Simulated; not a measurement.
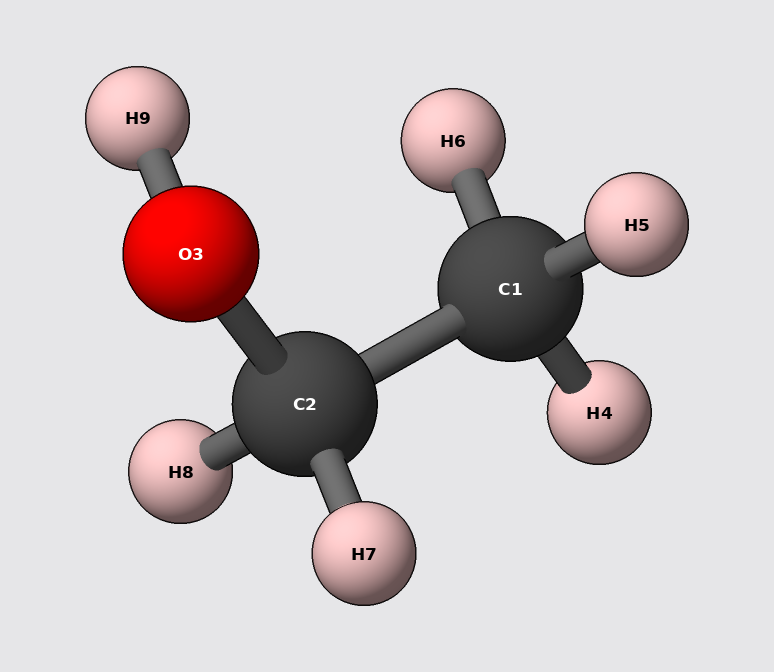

The questions are on Mulliken charges. Computed geometry: PBE0-D4/def2-TZVP optimisation. No frequency run is at hand to confirm it as a minimum. Properties computed with RKS PBE0-D4/def2-TZVP.

**Which atom carries the highest charge (most positive or least negative)?**

H9 (0.30 e).

**And the lowest?**

O3 (−0.45 e).

List the Mulliken charges.

```json
{"atom": "C1", "value (e)": "−0.38"}
{"atom": "C2", "value (e)": "−0.02"}
{"atom": "O3", "value (e)": "−0.45"}
{"atom": "H4", "value (e)": "0.11"}
{"atom": "H5", "value (e)": "0.13"}
{"atom": "H6", "value (e)": "0.11"}
{"atom": "H7", "value (e)": "0.11"}
{"atom": "H8", "value (e)": "0.09"}
{"atom": "H9", "value (e)": "0.30"}
```

Mulliken values depend strongly on the basis set and can even reverse the polarity of a bond.

Run time: the PBE0-D4/def2-TZVP relaxation behind this (9 atoms in its input) took 12 s of wall time on 2 threads of Arm Neoverse V1. The host was shared with other jobs. The program was a development build.
